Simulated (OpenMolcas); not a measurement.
# doublet [NH4]2+: levels of theory compared

Aim: a comparison of 6 runs (U-r2SCAN/STO-3G, UB3LYP/STO-3G, UM06-2X/STO-3G, UPBE/STO-3G, USVWN5/STO-3G, ROMP2/STO-3G) of doublet [NH4]2+. 

Program for the calculation: OpenMolcas 26.06.

1 further run of the same task is left out (set aside as unsound or not needed).

## (1) Starting point

[NH4]2+: 5 atoms, total charge +2, spin state doublet. As SMILES of the parent species, `[NH4+]`. The coordinates come from a PBE0-D4/def2-TZVP relaxation. That shape belongs to the parent species and isn't relaxed for this state.

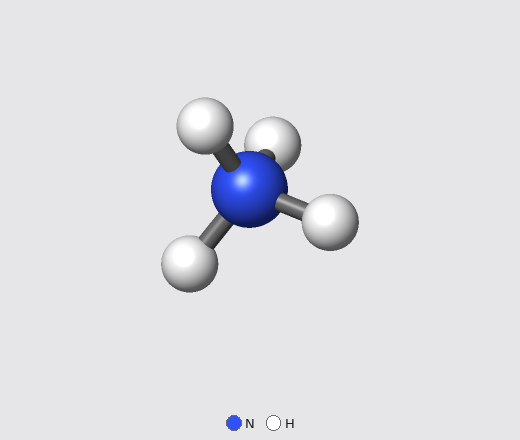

Viewed from a chosen angle; nitrogen blue, hydrogen white.

## (2) The energy at U-r2SCAN/STO-3G (run 1)

The input, mol.input:

```
* H4N Kohn-Sham DFT
&GATEWAY
BasLib = $CurrDir
Coord
5
angstrom
N        0.000010       0.000010       0.000000
H        0.453330      -0.447860       0.801010
H       -0.972430       0.216180       0.235210
H        0.023940      -0.633460      -0.803650
H        0.495160       0.865130      -0.232580
Basis = STO-3G
Group = NoSym
&SEWARD
GridInput
Grid=UltraFine
End of Grid
&SCF
UHF
Charge = 2
Spin = 2
KSDFT = 2
1.0 MGGA_X_R2SCAN
1.0 MGGA_C_R2SCAN
Thresholds = 1e-10 1e-07 1e-07 1e-05
PrOrbitals = 1 1
```

The basis set STO-3G is read from a file made from the Basis Set Exchange's data (not shown).

Started as:

```
export MOLCAS_MEM=1860
pymolcas mol.input > mol.log
```

Standard output:

```text
--- Start Module: gateway ---
[...]
--- Stop Module: gateway /rc=_RC_ALL_IS_WELL_ ---
--- Start Module: seward ---
[...]
      Basis functions            9
--- Stop Module: seward /rc=_RC_ALL_IS_WELL_ ---
--- Start Module: scf ---
[...]
       Convergence after  22 Iterations
[...]
::    Total KS-DFT energy                             -55.1729994873
[...]
      Total spin, S                                     0.5001747115
[...]
      Total electronic charge=    9.000000
      Total            charge=    2.000000
[...]
      Dipole Moment (debye):
      Origin of the operator (angstrom)=    0.0000    0.0000   -0.0000
                   X= -4.8079E-05               Y= -1.1413E-04               Z=  1.8311E-05           Total=  1.2519E-04
      Center of Charge (angstrom)
[...]
--- Stop Module: scf /rc=_RC_ALL_IS_WELL_ ---
[...]
```

Run time: 11 s. Hardware: 1 thread of Arm Neoverse V1, shared host; peak memory 0.37 GiB.

## (3) A single-point energy at UB3LYP/STO-3G (run 2)

The input, mol.inp:

```
&GATEWAY
 BasLib = $CurrDir
 Coord
 5
 angstrom
 N        0.000010       0.000010       0.000000
 H        0.453330      -0.447860       0.801010
 H       -0.972430       0.216180       0.235210
 H        0.023940      -0.633460      -0.803650
 H        0.495160       0.865130      -0.232580
 Basis = STO-3G
 Group = NoSym

&SEWARD
 GridInput
 Grid=UltraFine
 End of Grid

&SCF
 UHF
 Charge = 2
 Spin = 2
 KSDFT = B3LYP
 Thresholds = 1e-10 1e-07 1e-07 1e-05
 PrOrbitals = 1 1
```

The basis set STO-3G is read from a file made from the Basis Set Exchange's data (not shown).

Started as:

```
export MOLCAS_MEM=1860
pymolcas mol.inp > mol.log
```

Standard output:

```text
--- Start Module: gateway ---
[...]
--- Stop Module: gateway /rc=_RC_ALL_IS_WELL_ ---
--- Start Module: seward ---
[...]
      Basis functions            9
--- Stop Module: seward /rc=_RC_ALL_IS_WELL_ ---
--- Start Module: scf ---
[...]
       Convergence after  21 Iterations
[...]
::    Total KS-DFT energy                             -55.1973432827
[...]
      Total spin, S                                     0.5000911197
[...]
      Total electronic charge=    9.000000
      Total            charge=    2.000000
[...]
      Dipole Moment (debye):
      Origin of the operator (angstrom)=    0.0000    0.0000   -0.0000
                   X=  1.0131E-05               Y= -3.1901E-04               Z=  5.8940E-05           Total=  3.2457E-04
      Center of Charge (angstrom)
[...]
--- Stop Module: scf /rc=_RC_ALL_IS_WELL_ ---
[...]
```

It took 9 s on 1 thread of Arm Neoverse V1, shared host; peak memory 0.37 GiB.

Runs 3 to 5 aren't shown in full; the table further down has their settings and results.

## (4) A single-point energy at ROMP2/STO-3G (run 6)

The input, mol.inp:

```
* H4N ROMP2
>>> EXPORT MOLCAS_PRINT=2
&gateway
baslib = $CurrDir
coord
5
angstrom
N        0.000010       0.000010       0.000000
H        0.453330      -0.447860       0.801010
H       -0.972430       0.216180       0.235210
H        0.023940      -0.633460      -0.803650
H        0.495160       0.865130      -0.232580
basis = STO-3G
group = NoSym
&seward
&scf
uhf
charge = 2
spin = 2
thresholds = 1e-10 1e-07 1e-07 1e-05
prorbitals = 1 1
&rasscf
fileorb = $Project.UnaOrb
spin = 2
nactel = 1 0 0
inactive = 4
ras2 = 1
outorbitals = Canonical
orblisting = Nothing
&caspt2
ipea = 0.0
frozen = 1
```

The basis set STO-3G is read from a file made from the Basis Set Exchange's data (not shown).

Started as:

```
export MOLCAS_MEM=1860
pymolcas mol.inp > mol.log
```

Standard output:

```text
--- Start Module: gateway ---
[...]
--- Stop Module: gateway /rc=_RC_ALL_IS_WELL_ ---
[...]
      Basis functions            9
[...]
       Convergence after  36 Iterations
[...]
::    Total SCF energy                                -54.9061609781
[...]
      Total spin, S                                     0.5021590868
[...]
--- Start Module: rasscf ---
[...]
      Number of active orbitals                  1
[...]
      Spin quantum number                      0.5
[...]
      Active orbitals                            1
[...]
      Number of CSFs                             1
[...]
      Number of root(s) required                 1
[...]
      Convergence after  6 iterations
[...]
      printout of CI-coefficients larger than  0.05 for root  1
      energy=     -54.904379
      conf/sym  1     Coeff  Weight
             1  u   1.00000 1.00000
      Natural orbitals and occupation numbers for root  1
      sym 1:   1.000000
      ************************************************************************************************************************
      *                                                    Final results                                                     *
[...]
::    RASSCF root number  1 Total energy:    -54.90437946
[...]
      Total electronic charge=    9.000000
      Total            charge=    2.000000
[...]
      Dipole Moment (debye):
      Origin of the operator (angstrom)=    0.0000    0.0000   -0.0000
                   X=  2.5033E-01               Y= -5.6666E-01               Z= -3.3897E-04           Total=  6.1949E-01
      Center of Charge (angstrom)
[...]
--- Stop Module: rasscf /rc=_RC_ALL_IS_WELL_ ---
--- Start Module: caspt2 ---
[...]
      E2 (Variational):          -0.0443311609
      Total energy:             -54.9487106252
[...]
      Reference weight:           0.98345
[...]
::    CASPT2 Root  1     Total energy:    -54.94871063
[...]
```

Wall time 3.3 s (1 thread of Arm Neoverse V1, shared host); peak memory 0.37 GiB.

## (5) All runs side by side

| run | level | integration grid | frozen core orbitals | energy (Eh) | HOMO energy (eV) | LUMO energy (eV) | ⟨S²⟩ | wall time |
| --- | --- | --- | --- | --- | --- | --- | --- | --- |
| 1 | U-r2SCAN/STO-3G | UltraFine | – | -55.172999 | -33.67 | -32.33 | 0.750 | 11 s |
| 2 | UB3LYP/STO-3G | UltraFine | – | -55.197343 | -34.69 | -31.62 | 0.750 | 9 s |
| 3 | UM06-2X/STO-3G | UltraFine | – | -55.187798 | -36.37 | -29.62 | 0.750 | 12 s |
| 4 | UPBE/STO-3G | UltraFine | – | -55.125113 | -33.32 | -32.86 | 0.750 | 7.8 s |
| 5 | USVWN5/STO-3G | UltraFine | – | -54.707849 | -33.00 | -32.82 | 0.751 | 28 s |
| 6 | ROMP2/STO-3G | – | 1 | -54.948711 | – | – | – | 3.3 s |

## (6) What came out

```
           quantity         value
run 6: total energy  -54.94871 Eh
```

What this shows: Totals of different functionals can't be ranked against each other. In runs 1, 2, 3, 4, 5, 6 the basis is minimal, so the values are rough. All runs together took 71 s, the longest 28 s.
